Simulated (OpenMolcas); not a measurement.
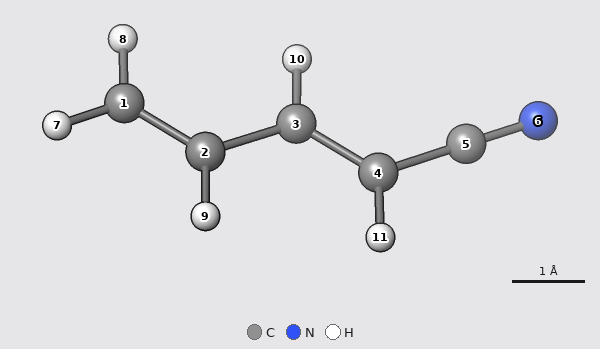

Fig. 1: The structure as given in the input (ball-and-stick view, seen at a tilt; atoms are numbered from 1 in the order of the input).

# Run report: C5H5N, excited-state calculation (part 1 of 2)

The run: excited-state calculation of C5H5N (E-2,4-pentadienenitrile), multiplicity 3. Method and program: CASPT2/ANO-L-VDZP (OpenMolcas 26.06).

The geometry is that of the parent species in another charge or spin state. The geometry comes from this level: GFN2-xTB.

## The input
```
&gateway
  coord
  11
  angstrom
  C        1.633490      -1.382200      -0.554920
  C        0.590390      -0.580690      -0.758590
  C       -0.085530       0.115660       0.304280
  C       -1.140430       0.922410       0.105760
  C       -1.786200       1.591890       1.156590
  N       -2.319600       2.141630       2.011730
  H        2.124780      -1.894630      -1.363540
  H        2.028920      -1.551510       0.433280
  H        0.207850      -0.424200      -1.759160
  H        0.292480      -0.033610       1.307720
  H       -1.546150       1.095260      -0.883140
  basis=ANO-L-VDZP
  group=NoSym
  ricd

&seward

&rasscf
  fileorb=$CurrDir/step2.RasOrb
  spin=3
  nactel=8 0 0
  inactive=17
  ras2=8
  orblisting=Nothing

&caspt2
  imaginary=0.2

&rassi
  nrofjobiphs=1 all
  iphnames
  JOBMIX
  ejob
```

Launch command:
```bash
export MOLCAS_MEM=1860
pymolcas step4.inp > step4.log
```

## Output
```
--- Start Module: gateway ---

                                              &GATEWAY

                       available to each process: 1.9 GB of memory, 1 thread

++    Symmetry information:
      ---------------------

                    Character Table for C1

                             E
                    a        1  x, y, xy, Rz, z, xz, Ry, yz, Rx, I
--

++    Basis set information:
      ----------------------

      Basis set label: C.ANO-L...3S2P1D.

      Electronic valence basis set:
      ------------------
      Associated Effective Charge   6.000000 au
      Associated Actual Charge      6.000000 au
      Nuclear Model: Point charge

      Shell  nPrim  nBasis  Cartesian Spherical Contaminant
         s      14       3        X
         p       9       2        X
         d       4       1                 X

      Basis set label: N.ANO-L...3S2P1D.

      Electronic valence basis set:
      ------------------
      Associated Effective Charge   7.000000 au
      Associated Actual Charge      7.000000 au
      Nuclear Model: Point charge

      Shell  nPrim  nBasis  Cartesian Spherical Contaminant
         s      14       3        X
         p       9       2        X
         d       4       1                 X

      Basis set label: H.ANO-L...2S1P.

      Electronic valence basis set:
      ------------------
      Associated Effective Charge   1.000000 au
      Associated Actual Charge      1.000000 au
      Nuclear Model: Point charge

      Shell  nPrim  nBasis  Cartesian Spherical Contaminant
         s       8       2        X
         p       4       1        X
--

++    Molecular structure info:
      -------------------------

                    ************************************************
                    **** Cartesian Coordinates / bohr, angstrom ****
                    ************************************************

     Center  Label                x              y              z                     x              y              z
        1      C1               3.086849      -2.611979      -1.048647              1.633490      -1.382200      -0.554920
        2      C2               1.115675      -1.097345      -1.433527              0.590390      -0.580690      -0.758590
        3      C3              -0.161628       0.218566       0.575006             -0.085530       0.115660       0.304280
        4      C4              -2.155100       1.743102       0.199857             -1.140430       0.922410       0.105760
        5      C5              -3.375429       3.008236       2.185638             -1.786200       1.591890       1.156590
        6      N6              -4.383409       4.047094       3.801619             -2.319600       2.141630       2.011730
        7      H7               4.015252      -3.580332      -2.576717              2.124780      -1.894630      -1.363540
        8      H8               3.834103      -2.931929       0.818781              2.028920      -1.551510       0.433280
        9      H9               0.392780      -0.801622      -3.324331              0.207850      -0.424200      -1.759160
       10      H10              0.552707      -0.063514       2.471233              0.292480      -0.033610       1.307720
       11      H11             -2.921800       2.069741      -1.668893             -1.546150       1.095260      -0.883140

                    ***************************************
                    *    InterNuclear Distances / bohr    *
                    ***************************************

               1 C1            2 C2            3 C3            4 C4            5 C5            6 N6
    1 C1       0.000000
    2 C2       2.515507        0.000000
    3 C3       4.604437        2.719804        0.000000
    4 C4       6.928458        4.629693        2.537495        0.000000
    5 C5       9.154696        7.079843        4.550265        2.651998        0.000000
    6 N6      11.120840        9.171256        6.549205        4.821454        2.169480        0.000000
    7 H7       2.033381        3.984928        6.466167        8.609388       10.986875       13.015310
    8 H8       2.036674        3.978497        5.094204        7.622961        9.440933       11.186223
    9 H9       3.964106        2.045768        4.068535        5.038573        7.685972        9.853993
   10 H10      5.030517        4.078344        2.045854        3.969286        4.994744        6.559898
   11 H11      7.642452        5.136832        4.010047        2.046155        3.992989        5.997726

               7 H7            8 H8            9 H9           10 H10          11 H11
    7 H7       0.000000
    8 H8       3.461596        0.000000
    9 H9       4.626280        5.791916        0.000000
   10 H10      7.059676        4.661112        5.844564        0.000000
   11 H11      8.992784        8.766268        4.687392        5.810647        0.000000

                    *******************************************
                    *    InterNuclear Distances / angstrom    *
                    *******************************************

               1 C1            2 C2            3 C3            4 C4            5 C5            6 N6
    1 C1       0.000000
    2 C2       1.331149        0.000000
    3 C3       2.436563        1.439258        0.000000
    4 C4       3.666382        2.449928        1.342784        0.000000
    5 C5       4.844456        3.746491        2.407897        1.403377        0.000000
    6 N6       5.884895        4.853220        3.465690        2.551404        1.148039        0.000000
    7 H7       1.076019        2.108733        3.421748        4.555892        5.814004        6.887406
    8 H8       1.077762        2.105330        2.695737        4.033897        4.995926        5.919494
    9 H9       2.097715        1.082574        2.152976        2.666298        4.067241        5.214508
   10 H10      2.662035        2.158167        1.082619        2.100455        2.643104        3.471349
   11 H11      4.044212        2.718294        2.122026        1.082778        2.112999        3.173860

               7 H7            8 H8            9 H9           10 H10          11 H11
    7 H7       0.000000
    8 H8       1.831798        0.000000
    9 H9       2.448122        3.064950        0.000000
   10 H10      3.735820        2.466554        3.092810        0.000000
   11 H11      4.758776        4.638909        2.480461        3.074862        0.000000

                    **************************************
                    *    Valence Bond Angles / degree    *
                    **************************************
                          Atom centers                 Phi
                      2 C2       1 C1       7 H7       121.97
                      2 C2       1 C1       8 H8       121.49
                      7 H7       1 C1       8 H8       116.53
                      1 C1       2 C2       3 C3       123.12
                      1 C1       2 C2       9 H9       120.35
                      3 C3       2 C2       9 H9       116.53
                      2 C2       3 C3       4 C4       123.40
                      2 C2       3 C3      10 H10      116.99
                      4 C4       3 C3      10 H10      119.62
                      3 C3       4 C4       5 C5       122.51
                      3 C3       4 C4      11 H11      121.69
                      5 C5       4 C4      11 H11      115.80
                      4 C4       5 C5       6 N6       179.64

           ***************************************************************
           *              Valence Dihedral Angles / degree               *
           ***************************************************************
                    Atom centers                       Phi1     Phi2     Theta
           7 H7       1 C1       2 C2       9 H9        121.97   120.35    -0.03
           8 H8       1 C1       2 C2       9 H9        121.49   120.35  -179.97
           3 C3       2 C2       1 C1       7 H7        123.12   121.97   179.95
           3 C3       2 C2       1 C1       8 H8        123.12   121.49     0.02
           1 C1       2 C2       3 C3       4 C4        123.12   123.40  -179.80
           1 C1       2 C2       3 C3      10 H10       123.12   116.99     0.16
           9 H9       2 C2       3 C3      10 H10       116.53   116.99  -179.85
           4 C4       3 C3       2 C2       9 H9        123.40   116.53     0.18
           2 C2       3 C3       4 C4       5 C5        123.40   122.51   179.96
           2 C2       3 C3       4 C4      11 H11       123.40   121.69    -0.01
          10 H10      3 C3       4 C4      11 H11       119.62   121.69  -179.97
           5 C5       4 C4       3 C3      10 H10       122.51   119.62    -0.01
           3 C3       4 C4       5 C5       6 N6        122.51   179.64  -171.70
           6 N6       5 C5       4 C4      11 H11       179.64   115.80     8.27
--

            Nuclear Potential Energy            179.56068011 au

--- Stop Module: gateway /rc=_RC_ALL_IS_WELL_ ---

--- Start Module: seward ---

                                              &SEWARD

                       available to each process: 1.9 GB of memory, 1 thread

               SEWARD will generate:
                  Multipole Moment integrals up to order  2
                  Kinetic Energy integrals
                  Nuclear Attraction integrals (point charge)
                  One-Electron Hamiltonian integrals
                  Velocity integrals
                  Orbital angular momentum around ( -0.9278   0.8407   0.6915 )
                  Velocity quadrupole around ( -0.9278   0.8407   0.6915 )
                  RI decomposed two-electron repulsion integrals stored Cholesky style
                   - acCD auxiliary basis
                   - CD Threshold:   1.00E-04

                   Integrals are discarded if absolute value <: 1.00E-14
                   Integral cutoff threshold is set to       <: 1.00E-16

            Nuclear Potential Energy            179.56068011 au

      Basis set specifications :
      Symmetry species         a
      Basis functions          109

--- Stop Module: seward /rc=_RC_ALL_IS_WELL_ ---
--- Module seward spent 3 seconds ---

--- Start Module: rasscf ---

                                              &RASSCF

                       available to each process: 1.9 GB of memory, 1 thread

      Header of the ONEINT file:
      --------------------------

      OrdInt status: non-squared

      Cartesian coordinates in angstrom:
      -----------------------------------------------------
      No.  Label        X            Y            Z
      -----------------------------------------------------
       1   C1         1.63349000  -1.38220000  -0.55492000
       2   C2         0.59039000  -0.58069000  -0.75859000
       3   C3        -0.08553000   0.11566000   0.30428000
       4   C4        -1.14043000   0.92241000   0.10576000
       5   C5        -1.78620000   1.59189000   1.15659000
       6   N6        -2.31960000   2.14163000   2.01173000
       7   H7         2.12478000  -1.89463000  -1.36354000
       8   H8         2.02892000  -1.55151000   0.43328000
       9   H9         0.20785000  -0.42420000  -1.75916000
      10   H10        0.29248000  -0.03361000   1.30772000
      11   H11       -1.54615000   1.09526000  -0.88314000
      -----------------------------------------------------
      Nuclear repulsion energy =  179.56068011

++    Wave function specifications:
      -----------------------------

      Number of closed shell electrons          34
      Number of electrons in active shells       8
      Max number of holes in RAS1 space          0
      Max nr of electrons in RAS3 space          0
      Number of inactive orbitals               17
      Number of active orbitals                  8
      Number of secondary orbitals              84
      Spin quantum number                      1.0
      State symmetry                             1
--

++    Orbital specifications:
      -----------------------

      Symmetry species                           1
                                                 a
      Frozen orbitals                            0
      Inactive orbitals                         17
      Active orbitals                            8
      RAS1 orbitals                              0
      RAS2 orbitals                              8
      RAS3 orbitals                              0
      Secondary orbitals                        84
      Deleted orbitals                           0
      Number of basis functions                109
--

++    CI expansion specifications:
      ----------------------------

      Number of CSFs                          2352
      Number of determinants                  3136
      Number of root(s) required                 1
      Root chosen for geometry opt.              1
      CI root used                               1

      highest root included in the CI            1
      max. size of the explicit Hamiltonian    200
--

++    Optimization specifications:
      ----------------------------

      RASSCF algorithm: LK RI/DF
      Maximum number of macro iterations       200
      Maximum number of SX iterations          100
      Threshold for RASSCF energy            1.000E-08
      Threshold for max MO rotation          1.000E-01
      Threshold for max BLB element          1.000E-04
      Level shift parameter                  5.000E-01
      Make Quasi-Newton update
--

      The MO-coefficients are taken from the file:
      step2.RasOrb
      Title: RASSCF average (pseudo-natural) orbitals

      Total molecular charge    0.00

      ************************************************************************************************************************
      *                                            Wave function control section                                             *
      ************************************************************************************************************************

                                         RASSCF iterations: Energy and convergence statistics
                                         ----------------------------------------------------

          iter iter root      energy       change     param      element    value   shift minimum  type update hh:mm:ss
 Nr of preliminary CI iterations:   6
        1   1    8    1  -246.73168647    0.00E+00   2.40E-02   21  40 1  1.68E-02*  0.37   0.00    SX    NO    0:00:00
        2   3    7    1  -246.73513363   -3.45E-03* -1.30E-02   21  40 1  6.15E-03*  0.37   0.00    SX    NO    0:00:00
        3   1    7    1  -246.73562633   -4.93E-04*  7.06E-03   21  40 1  2.89E-03*  0.37   0.00    SX    NO    0:00:00
        4   5    6    1  -246.73577281   -1.46E-04* -4.24E-03   22  44 1  1.52E-03*  0.37   0.00    SX    NO    0:00:00
        5   3    6    1  -246.73581227   -3.95E-05* -4.46E-03   22  44 1  8.23E-04*  0.37   2.07    LS   YES    0:00:00
        6   4    6    1  -246.73582825   -1.60E-05*  8.94E-04   20  31 1 -3.54E-04*  0.37   1.11    QN   YES    0:00:00
        7   3    5    1  -246.73583007   -1.82E-06*  5.42E-04   20  31 1 -2.07E-04*  0.37   1.26    QN   YES    0:00:00
        8   4    5    1  -246.73583043   -3.67E-07*  1.80E-04   20  31 1 -4.65E-05   0.37   1.13    QN   YES    0:00:00
        9   3    4    1  -246.73583048   -4.25E-08*  5.93E-05   18  31 1  1.62E-05   0.37   1.10    QN   YES    0:00:00
       10   1    4    1  -246.73583048   -5.78E-09   2.97E-05   18  31 1  8.32E-06   0.37   1.24    QN   YES    0:00:00
      Convergence after 10 iterations
       11   1    4    1  -246.73583048   -1.17E-09   2.97E-05   20  31 1  4.27E-06   0.37   1.24    QN   YES    0:00:00

      ************************************************************************************************************************
                                                      Wave function printout:
                       occupation of active orbitals, and spin coupling of open shells (u,d: Spin up or down)
      ************************************************************************************************************************

      Note: transformation to natural orbitals
      has been made, which may change the order of the CSFs.
```

The OpenMolcas run behind this (11 atoms in its input) took 15 s of wall time on one thread of Arm Neoverse V1. The host was shared with other jobs, which can slow a run.
